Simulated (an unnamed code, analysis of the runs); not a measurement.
# linear Cu chain: one bond drawn out, part 3 of 4

Wanted: the passage from contact to tunnelling in a linear Cu chain.

unnamed code; DFT PBEsol, plane waves, PAW; relaxation of a chain's period (the session's first sound run).

So far, conductance of the junction (G₀): step 4 (transmission, stretch of the bond -0.2 Å, k-mesh 1×1×5) 1.12; step 5 (stretch of the bond 0.3 Å) 1.09; step 6 (stretch of the bond 0.7 Å) 0.932.

### Step 7. Transmission, stretch of the bond 1.2 Å, k-mesh 1×1×5

Level of this step: DFT PBEsol, plane waves, PAW; transmission of a junction in a chain (unnamed code).

The bond is now opened by 1.2 Å, the other bonds kept.

The cell differs from the one that the last finished run ended in (c 27.764 → 28.264 Å).

Input file input.yaml:

```yaml
crystal:
  lattice:
    - [7.5, 0.0, 0.0]
    - [0.0, 7.5, 0.0]
    - [0.0, 0.0, 28.2635067948]
  atoms:
    - { symbol: Cu, position: [0.5, 0.5, 0.0] }
    - { symbol: Cu, position: [0.5, 0.5, 0.079795202] }
    - { symbol: Cu, position: [0.5, 0.5, 0.159590404] }
    - { symbol: Cu, position: [0.5, 0.5, 0.239385606] }
    - { symbol: Cu, position: [0.5, 0.5, 0.319180808] }
    - { symbol: Cu, position: [0.5, 0.5, 0.39897601] }
    - { symbol: Cu, position: [0.5, 0.5, 0.521228788] }
    - { symbol: Cu, position: [0.5, 0.5, 0.60102399] }
    - { symbol: Cu, position: [0.5, 0.5, 0.680819192] }
    - { symbol: Cu, position: [0.5, 0.5, 0.760614394] }
    - { symbol: Cu, position: [0.5, 0.5, 0.840409596] }
    - { symbol: Cu, position: [0.5, 0.5, 0.920204798] }
kpoints:
  mp_grid: { grid: [1, 1, 5] }
scf:
  occupations: { method: fermi_dirac, width: 0.05 }
hamiltonian:
  xc: pbesol
output:
  transmission:
    e_range: [-2, 2]
    de: 0.035
    kmesh: [1, 1]
    reduced_basis: true
    leads: [[11, 0]]
  dos: { projected: true, e_range: [-4, 3] }
  write_potential: true
  write_density: true
  volumetric_format: npy
```

Started as:

```bash
> dft run input.yaml --threads 4 --pin off --max-ram 8192MiB --backend cpu --events-out ev --progress --plain --runs-dir out
```

Numbers of over 12 decimals in the logs are rounded to 6 here.

The log of the run:

```text
[...]
Crystal: 12 atoms, lattice volume = 1589.822 Å³
Basis set: ecut = 420 eV, 31103 PW (Γ)
Bands: 137, of which v1, the nominal top of the filled ones, is band 114 counted from 1 (113 counted from 0)
Symmetry: 16 space group operations
[...]
k-points: 3 of 5
[...]
basis      : 497 plane waves across, 35 finite elements along
  points     : 1, standing for a mesh of 1 x 1
[...]
filled         : 46.2 meV over the level at which it is neutral
    channels       : 1.000000e0 a spin
[...]
junction   : crystal 0 to crystal 0, -0.43 to 25.58 Å
    transmission   : 6.127469e-1 a spin
[...]
conductance    : 8.6853e13 S/m² at 300 K (8.6866e13 on every other energy)
[...]
resistance     : 4.9654e-3 Ω µm² beyond half of each lead's own
[key lines of the parts left out:]
SCF converged after 15 iterations
Free energy (F): -79035.822167 eV
Fermi energy:    -3.348176 eV
```

The job ended after 52 s (4 threads of Arm Neoverse V1, shared host; peak memory 3 GiB; 3.2 min of CPU time).

The transmission, one spin by energy, zero at the Fermi level:

```
energy (eV)  transmission, one spin
    -2.0000                   0.127
    -1.7550                   0.164
    -1.5100                   0.202
    -1.2650                   0.246
    -0.9850                   0.339
    -0.7400                   0.525
    -0.4950                   0.706
    -0.2500                   0.953
    -0.1450                    1.29
    -0.0050                   0.613
     0.2400                   0.636
     0.4850                   0.652
     0.7650                   0.676
     1.0100                   0.701
     1.2550                   0.731
     1.5000                   0.763
     1.7450                   0.797
```

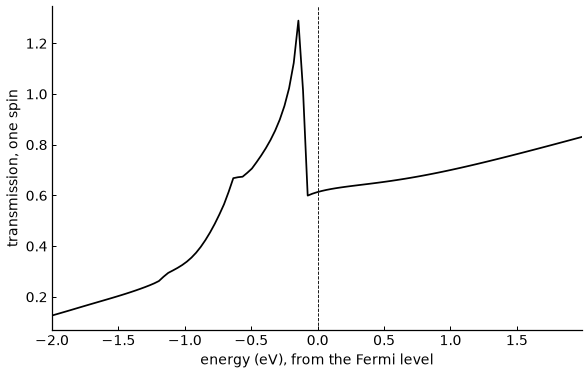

Transmission, one spin, plotted against energy.

The conductance is 0.631 G₀, with 1 channel a spin open in the lead. The conductance is 0.68 times that of the last run that gave one. The lead's Hamiltonian steps by 1.6 meV, which the program lets pass, though it counts in the error estimate. The largest term of the program's error estimate is 10 %.

### Step 8. Transmission between the leads, stretch of the bond 1.8 Å, k-mesh 1×1×5

The bond is now opened by 1.8 Å, the other bonds kept.

The cell differs from the one that the last finished run ended in (c 28.264 → 28.864 Å).

Input file input.yaml:

```yaml
crystal:
  lattice:
    - [7.5, 0.0, 0.0]
    - [0.0, 7.5, 0.0]
    - [0.0, 0.0, 28.8635067948]
  atoms:
    - { symbol: Cu, position: [0.5, 0.5, 0.0] }
    - { symbol: Cu, position: [0.5, 0.5, 0.07813646] }
    - { symbol: Cu, position: [0.5, 0.5, 0.156272919] }
    - { symbol: Cu, position: [0.5, 0.5, 0.234409379] }
    - { symbol: Cu, position: [0.5, 0.5, 0.312545838] }
    - { symbol: Cu, position: [0.5, 0.5, 0.390682298] }
    - { symbol: Cu, position: [0.5, 0.5, 0.531181242] }
    - { symbol: Cu, position: [0.5, 0.5, 0.609317702] }
    - { symbol: Cu, position: [0.5, 0.5, 0.687454162] }
    - { symbol: Cu, position: [0.5, 0.5, 0.765590621] }
    - { symbol: Cu, position: [0.5, 0.5, 0.843727081] }
    - { symbol: Cu, position: [0.5, 0.5, 0.92186354] }
kpoints:
  mp_grid: { grid: [1, 1, 5] }
scf:
  occupations: { method: fermi_dirac, width: 0.05 }
hamiltonian:
  xc: pbesol
output:
  transmission:
    e_range: [-2, 2]
    de: 0.035
    kmesh: [1, 1]
    reduced_basis: true
    leads: [[11, 0]]
  dos: { projected: true, e_range: [-4, 3] }
  write_potential: true
  write_density: true
  volumetric_format: npy
  elf: true
```

The log of the run:

```text
[...]
Crystal: 12 atoms, lattice volume = 1623.572 Å³
Basis set: ecut = 420 eV, 31769 PW (Γ)
Bands: 137, of which v1, the nominal top of the filled ones, is band 114 counted from 1 (113 counted from 0)
Symmetry: 16 space group operations
[...]
k-points: 3 of 5
[...]
basis      : 497 plane waves across, 36 finite elements along
  points     : 1, standing for a mesh of 1 x 1
[...]
filled         : 47.9 meV over the level at which it is neutral
    channels       : 1.000000e0 a spin
[...]
junction   : crystal 0 to crystal 0, -0.43 to 26.18 Å
    transmission   : 2.822453e-1 a spin
[...]
conductance    : 3.9344e13 S/m² at 300 K (3.9638e13 on every other energy)
[...]
resistance     : 1.8836e-2 Ω µm² beyond half of each lead's own
[key lines of the parts left out:]
SCF converged after 18 iterations
Free energy (F): -79035.629926 eV
Fermi energy:    -3.350388 eV
```

Elapsed: 60 s, on 4 threads; peak memory 3.1 GiB.

The conductance is 0.286 G₀, with 1 channel a spin open in the lead. The conductance is 0.45 times that of the last run that gave one. The lead's Hamiltonian steps by 3.2 meV, which the program lets pass, though it counts in the error estimate.

### Step 9. Conductance and thermopower from T(E)

This step: Landauer integrals over the computed T(E), interpolated linearly between its energies (analysis of the runs above).

Conductance and thermopower are moments of T(E) over the thermal window; sliding the window along E stands for a gate that leaves T(E) rigid.

This step gave:

| Quantity | Value |
| --- | --- |
| conductance at 300 K, interpolated from T(E) | 0.2855 G₀ |
| thermopower at 300 K | 2.540 μV/K |
| Lorenz number over L0 | 1.065 |

T(E) held rigid; rough near sharp steps of T(E). Conductance at 300 K against shift of the leads' level:

| shift of the leads' level (eV) | conductance at 300 K (G₀) |
| --- | --- |
| -1.50 | 0.0486 |
| -1.25 | 0.0585 |
| -1.00 | 0.0775 |
| -0.75 | 0.151 |
| -0.50 | 0.249 |
| -0.25 | 0.353 |
| 0.00 | 0.285 |
| 0.25 | 0.298 |
| 0.50 | 0.313 |
| 0.75 | 0.336 |
| 1.00 | 0.366 |
| 1.25 | 0.404 |
| 1.50 | 0.449 |

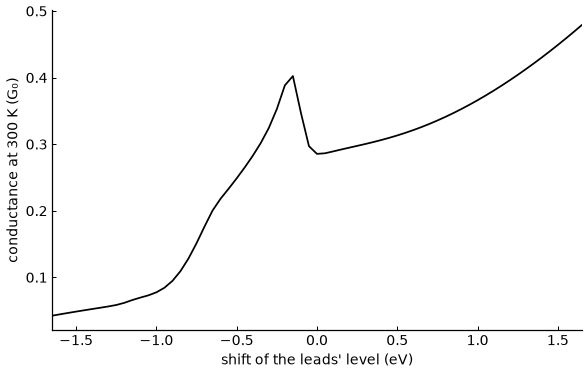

Conductance at 300 K against shift of the leads' level.

T(E) held rigid; rough near sharp steps of T(E). The thermopower at 300 K by shift of the leads' level:

```
shift of the leads' level (eV)  thermopower at 300 K (μV/K)
                          -1.6                        -6.89
                          -1.4                        -5.33
                          -1.2                        -8.96
                          -1.0                        -10.8
                          -0.8                        -23.9
                          -0.6                        -10.8
                          -0.4                        -9.53
                          -0.2                        -10.3
                           0.0                         2.54
                           0.2                        -1.36
                           0.4                        -1.53
                           0.6                        -1.97
                           0.8                        -2.41
                           1.0                        -2.75
                           1.2                        -2.98
                           1.4                        -3.11
                           1.6                        -3.17
```

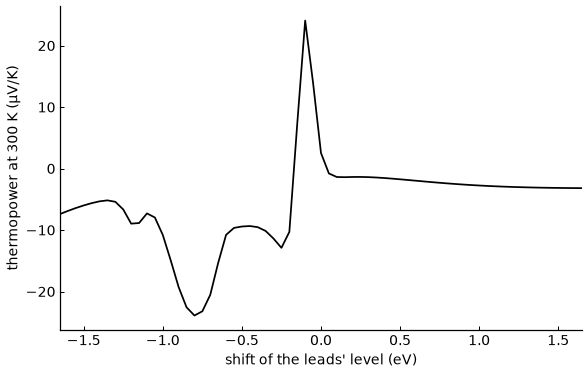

Thermopower at 300 K against shift of the leads' level.

The two levels move by half the bias each and T(E) is held rigid. Table of current from the zero-bias T(E) by bias:

| bias (V) | current from the zero-bias T(E) (μA) |
| --- | --- |
| 0.000 | 0 |
| 0.100 | 2.23 |
| 0.200 | 4.57 |
| 0.300 | 7.17 |
| 0.400 | 9.86 |
| 0.500 | 12.4 |
| 0.600 | 14.9 |
| 0.700 | 17.3 |
| 0.800 | 19.6 |
| 0.900 | 21.9 |
| 1.000 | 24.1 |
| 1.100 | 26.2 |
| 1.200 | 28.3 |
| 1.300 | 30.4 |
| 1.400 | 32.4 |
| 1.500 | 34.3 |
| 1.600 | 36.2 |
| 1.700 | 38.0 |
| 1.800 | 39.7 |
| 1.900 | 41.4 |
| 2.000 | 43.1 |

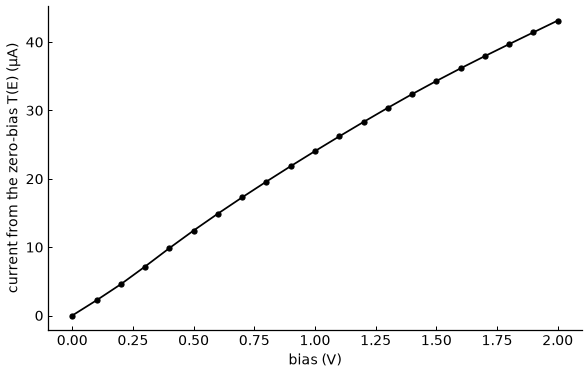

Current from the zero-bias T(E), plotted against bias.

By hand, Mott's formula: S = −(π²k²T/3e) d ln T/dE, and π²k²T/3e = 7.33 μV/K × eV at 300 K. The computed T is 0.277 at -0.075 eV and 0.287 at +0.065 eV, so d ln T/dE ≈ 0.268 per eV and S ≈ -1.97 μV/K, against 2.54 from the integrals. The signs differ: ln T is not straight over the thermal window, so the sign is not firm.

The thermopower is 2.54 μV/K. The Lorenz ratio is 1.07, where the Wiedemann-Franz law gives 1. Moving the level by up to 0.1 eV either way gives -1.4 to 24 μV/K.

### Step 10. Transmission between the leads, stretch of the bond 2.5 Å, k-mesh 1×1×5

This step: DFT PBEsol, plane waves, PAW; transmission of a junction in a chain (unnamed code).

The bond is now opened by 2.5 Å, the other bonds kept.

The cell differs from the one that the last finished run ended in (c 28.864 → 29.564 Å).

Input file input.yaml:

```yaml
crystal:
  lattice:
    - [7.5, 0.0, 0.0]
    - [0.0, 7.5, 0.0]
    - [0.0, 0.0, 29.5635067948]
  atoms:
    - { symbol: Cu, position: [0.5, 0.5, 0.0] }
    - { symbol: Cu, position: [0.5, 0.5, 0.076286357] }
    - { symbol: Cu, position: [0.5, 0.5, 0.152572714] }
    - { symbol: Cu, position: [0.5, 0.5, 0.228859071] }
    - { symbol: Cu, position: [0.5, 0.5, 0.305145428] }
    - { symbol: Cu, position: [0.5, 0.5, 0.381431785] }
    - { symbol: Cu, position: [0.5, 0.5, 0.542281858] }
    - { symbol: Cu, position: [0.5, 0.5, 0.618568215] }
    - { symbol: Cu, position: [0.5, 0.5, 0.694854572] }
    - { symbol: Cu, position: [0.5, 0.5, 0.771140929] }
    - { symbol: Cu, position: [0.5, 0.5, 0.847427286] }
    - { symbol: Cu, position: [0.5, 0.5, 0.923713643] }
kpoints:
  mp_grid: { grid: [1, 1, 5] }
scf:
  occupations: { method: fermi_dirac, width: 0.05 }
hamiltonian:
  xc: pbesol
output:
  transmission:
    e_range: [-2, 2]
    de: 0.035
    kmesh: [1, 1]
    reduced_basis: true
    leads: [[11, 0]]
  dos: { projected: true, e_range: [-4, 3] }
  write_potential: true
  write_density: true
  volumetric_format: npy
```

The log of the run:

```text
[...]
Crystal: 12 atoms, lattice volume = 1662.947 Å³
Basis set: ecut = 420 eV, 32563 PW (Γ)
Bands: 137, of which v1, the nominal top of the filled ones, is band 114 counted from 1 (113 counted from 0)
Symmetry: 16 space group operations
[...]
k-points: 3 of 5
[...]
basis      : 497 plane waves across, 37 finite elements along
  points     : 1, standing for a mesh of 1 x 1
[...]
filled         : 49.1 meV over the level at which it is neutral
    channels       : 1.000000e0 a spin
[...]
junction   : crystal 0 to crystal 0, -0.43 to 26.88 Å
    transmission   : 7.741627e-2 a spin
[...]
conductance    : 1.0743e13 S/m² at 300 K (1.0832e13 on every other energy)
[...]
resistance     : 8.6480e-2 Ω µm² beyond half of each lead's own
[key lines of the parts left out:]
SCF converged after 17 iterations
Free energy (F): -79035.558751 eV
Fermi energy:    -3.359204 eV
```

Elapsed: 53 s, on 4 threads; peak memory 3.1 GiB.

The conductance is 0.0780 G₀, with 1 channel a spin open in the lead. The conductance is 0.27 times that of the last run that gave one. The lead's Hamiltonian steps by 4.2 meV, which the program lets pass, though it counts in the error estimate.

### Step 11. Transmission between the leads, stretch of the bond 3.3 Å, k-mesh 1×1×4

The bond is now opened by 3.3 Å, the other bonds kept.

The cell differs from the one that the last finished run ended in (c 29.564 → 30.364 Å).

input.yaml, the sections that differ from step 10:

```yaml
crystal:
  lattice:
    - [7.5, 0.0, 0.0]
    - [0.0, 7.5, 0.0]
    - [0.0, 0.0, 30.3635067948]
  atoms:
    - { symbol: Cu, position: [0.5, 0.5, 0.0] }
    - { symbol: Cu, position: [0.5, 0.5, 0.074276408] }
    - { symbol: Cu, position: [0.5, 0.5, 0.148552817] }
    - { symbol: Cu, position: [0.5, 0.5, 0.222829225] }
    - { symbol: Cu, position: [0.5, 0.5, 0.297105634] }
    - { symbol: Cu, position: [0.5, 0.5, 0.371382042] }
    - { symbol: Cu, position: [0.5, 0.5, 0.554341549] }
    - { symbol: Cu, position: [0.5, 0.5, 0.628617958] }
    - { symbol: Cu, position: [0.5, 0.5, 0.702894366] }
    - { symbol: Cu, position: [0.5, 0.5, 0.777170775] }
    - { symbol: Cu, position: [0.5, 0.5, 0.851447183] }
    - { symbol: Cu, position: [0.5, 0.5, 0.925723592] }
kpoints:
  mp_grid: { grid: [1, 1, 4] }
# scf, hamiltonian, output: as in step 10
```

The log of the run:

```text
[...]
Crystal: 12 atoms, lattice volume = 1707.947 Å³
Basis set: ecut = 420 eV, 33429 PW (Γ)
Bands: 137, of which v1, the nominal top of the filled ones, is band 114 counted from 1 (113 counted from 0)
Symmetry: 16 space group operations
[...]
k-points: 3 of 4
[...]
basis      : 497 plane waves across, 38 finite elements along
  points     : 1, standing for a mesh of 1 x 1
[...]
filled         : 49.4 meV over the level at which it is neutral
    channels       : 1.000000e0 a spin
[...]
junction   : crystal 0 to crystal 0, -0.43 to 27.68 Å
    transmission   : 1.438586e-2 a spin
[...]
conductance    : 1.9936e12 S/m² at 300 K (2.0160e12 on every other energy)
[...]
resistance     : 4.9500e-1 Ω µm² beyond half of each lead's own
[key lines of the parts left out:]
SCF converged after 20 iterations
Free energy (F): -79035.542651 eV
Fermi energy:    -3.380418 eV
```

Elapsed: 56 s, on 4 threads; peak memory 3.2 GiB.

Transmission, one spin against energy, zero at the Fermi level:

| energy (eV) | transmission, one spin |
| --- | --- |
| -2.000 | 4.5e-4 |
| -1.790 | 6.4e-4 |
| -1.615 | 8.2e-4 |
| -1.405 | 0.00100 |
| -1.195 | 0.00116 |
| -0.985 | 0.00172 |
| -0.810 | 0.00366 |
| -0.600 | 0.00815 |
| -0.390 | 0.0115 |
| -0.215 | 0.0152 |
| -0.145 | 0.0204 |
| -0.005 | 0.0144 |
| 0.205 | 0.0158 |
| 0.415 | 0.0176 |
| 0.590 | 0.0195 |
| 0.800 | 0.0228 |
| 1.010 | 0.0272 |
| 1.185 | 0.0320 |
| 1.395 | 0.0396 |
| 1.605 | 0.0495 |
| 1.815 | 0.0628 |

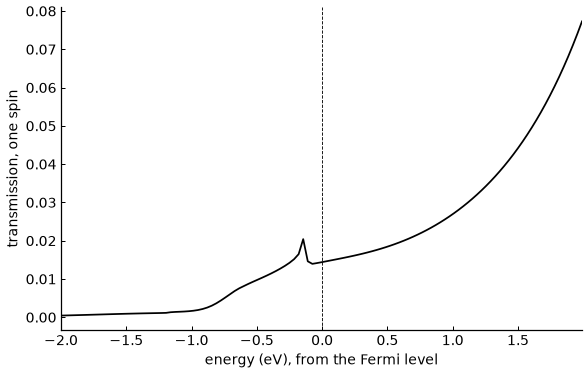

Transmission, one spin against energy.

The conductance is 0.0145 G₀, with 1 channel a spin open in the lead. The conductance is 0.19 times that of the last run that gave one. The lead's Hamiltonian steps by 4.6 meV, which the program lets pass, though it counts in the error estimate.

### Step 12. Transmission, stretch of the bond 4.2 Å, k-mesh 1×1×4

The bond is now opened by 4.2 Å, the other bonds kept.

The cell differs from the one that the last finished run ended in (c 30.364 → 31.264 Å).

input.yaml, the sections that differ from step 11:

```yaml
crystal:
  lattice:
    - [7.5, 0.0, 0.0]
    - [0.0, 7.5, 0.0]
    - [0.0, 0.0, 31.2635067948]
  atoms:
    - { symbol: Cu, position: [0.5, 0.5, 0.0] }
    - { symbol: Cu, position: [0.5, 0.5, 0.072138172] }
    - { symbol: Cu, position: [0.5, 0.5, 0.144276344] }
    - { symbol: Cu, position: [0.5, 0.5, 0.216414516] }
    - { symbol: Cu, position: [0.5, 0.5, 0.288552688] }
    - { symbol: Cu, position: [0.5, 0.5, 0.36069086] }
    - { symbol: Cu, position: [0.5, 0.5, 0.567170968] }
    - { symbol: Cu, position: [0.5, 0.5, 0.63930914] }
    - { symbol: Cu, position: [0.5, 0.5, 0.711447312] }
    - { symbol: Cu, position: [0.5, 0.5, 0.783585484] }
    - { symbol: Cu, position: [0.5, 0.5, 0.855723656] }
    - { symbol: Cu, position: [0.5, 0.5, 0.927861828] }
# kpoints, scf, hamiltonian, output: as in step 11
```

The log of the run:

```text
[...]
Crystal: 12 atoms, lattice volume = 1758.572 Å³
Basis set: ecut = 420 eV, 34401 PW (Γ)
Bands: 137, of which v1, the nominal top of the filled ones, is band 114 counted from 1 (113 counted from 0)
Symmetry: 16 space group operations
[...]
k-points: 3 of 4
[...]
basis      : 497 plane waves across, 39 finite elements along
  points     : 1, standing for a mesh of 1 x 1
[...]
filled         : 49.5 meV over the level at which it is neutral
    channels       : 1.000000e0 a spin
[...]
junction   : crystal 0 to crystal 0, -0.43 to 28.58 Å
    transmission   : 2.059084e-3 a spin
[...]
conductance    : 2.8533e11 S/m² at 300 K (2.8903e11 on every other energy)
[...]
resistance     : 3.4981e0 Ω µm² beyond half of each lead's own
[key lines of the parts left out:]
SCF converged after 19 iterations
Free energy (F): -79035.540472 eV
Fermi energy:    -3.410163 eV
```

Elapsed: 54 s, on 4 threads; peak memory 3.3 GiB.

The conductance is 0.00207 G₀, with 1 channel a spin open in the lead. The conductance is 0.14 times that of the last run that gave one. The lead's Hamiltonian steps by 4.7 meV, which the program lets pass, though it counts in the error estimate.

### Step 13. Side by side

Times are for 4 threads of Arm Neoverse V1, shared host. The runs compared:

```csv
no.,stretch of the bond (Å),conductance at 300 K (G₀),time,memory (GiB)
1,-0.2,1.125,46 s,2.9
2,0.3,1.090,51 s,2.9
3,0.7,0.9325,53 s,3.0
4,1.2,0.6305,52 s,3.0
5,1.8,0.2856,60 s,3.1
6,2.5,0.07799,53 s,3.1
7,3.3,0.01447,56 s,3.2
8,4.2,0.002071,54 s,3.3
```

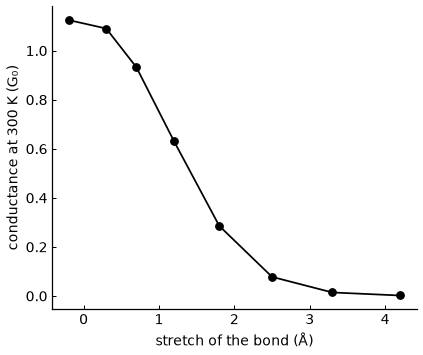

The series as plots.

The runs together. Transmission against energy, zero at the Fermi level:

| energy (eV) | -0.2 | 0.3 | 1.2 | 1.8 | 3.3 | 4.2 |
| --- | --- | --- | --- | --- | --- | --- |
| -2.000 | 0.929 | 0.844 | 0.127 | 0.0273 | 4.5e-4 | 3.8e-5 |
| -1.510 | 2.43 | 1.46 | 0.202 | 0.0482 | 9.1e-4 | 8.4e-5 |
| -1.370 | 2.52 | 1.74 | 0.225 | 0.0536 | 0.00103 | 9.6e-5 |
| -0.985 | 3.45 | 2.56 | 0.339 | 0.0780 | 0.00172 | 1.8e-4 |
| -0.670 | 5.70 | 4.06 | 0.614 | 0.194 | 0.00686 | 8.5e-4 |
| -0.495 | 3.79 | 3.31 | 0.706 | 0.250 | 0.00980 | 0.00126 |
| -0.145 | 3.91 | 3.79 | 1.29 | 0.493 | 0.0204 | 0.00260 |
| -0.005 | 0.994 | 0.979 | 0.613 | 0.282 | 0.0144 | 0.00206 |
| 0.485 | 0.998 | 0.987 | 0.652 | 0.312 | 0.0183 | 0.00290 |
| 1.010 | 0.999 | 0.991 | 0.701 | 0.367 | 0.0272 | 0.00492 |
| 1.500 | 1.000 | 0.994 | 0.763 | 0.449 | 0.0442 | 0.00924 |

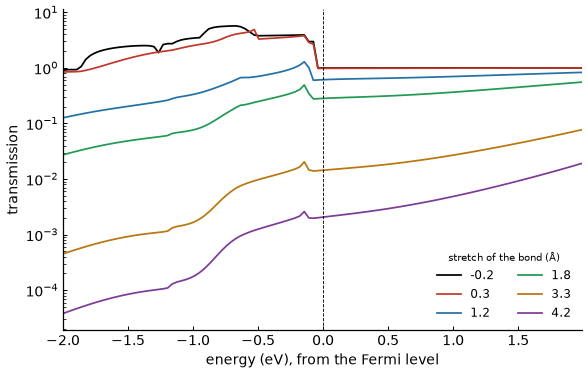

Transmission against energy.

### Step 14. Fit

This step: exponential fit of the tunnelling conductance (analysis of the runs above).

A straight line through the logarithm tests for exponential decay.

The conductance of the junction by stretch of one bond:

| stretch of one bond (Å) | conductance of the junction (G₀) |
| --- | --- |
| 1.800 | 0.286 |
| 2.500 | 0.0780 |
| 3.300 | 0.0145 |
| 4.200 | 0.00207 |

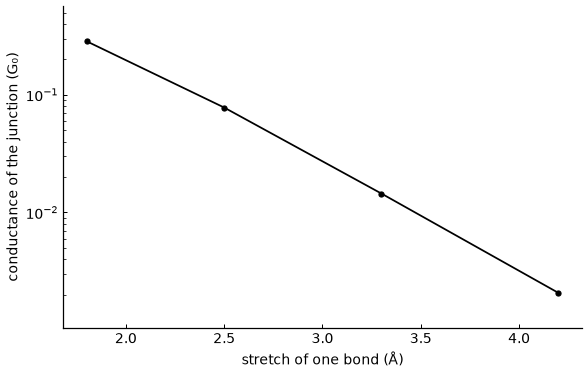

Conductance of the junction, plotted against stretch of one bond.

Least-squares line through the logarithm of the conductance of the junction (ln values against stretch of one bond). The fit:

```csv
slope,intercept,r.m.s. residual,points
-2.062,2.527,0.06019,4
```

By hand, from the two widest gaps: β = ln(0.0145 / 0.00207) / 0.9 Å = 2.16 per Å. With G ∝ exp(−2κd), κ = 1.080 Å⁻¹, and a flat barrier of ħ²κ²/2m = 3.81 eV·Å² × κ² = 4.44 eV would give it.

[end of part 3 of 4]

[Logs are printed without paths, hosts, clocks, repeated set-up lines and the standing remarks that a program may print on its own settings, such as how far it seeks lower states.]

[Hosts, paths, dates, database ids (printed as entryN), source tags and the programs' standing remarks are cut or masked in the printed files.]
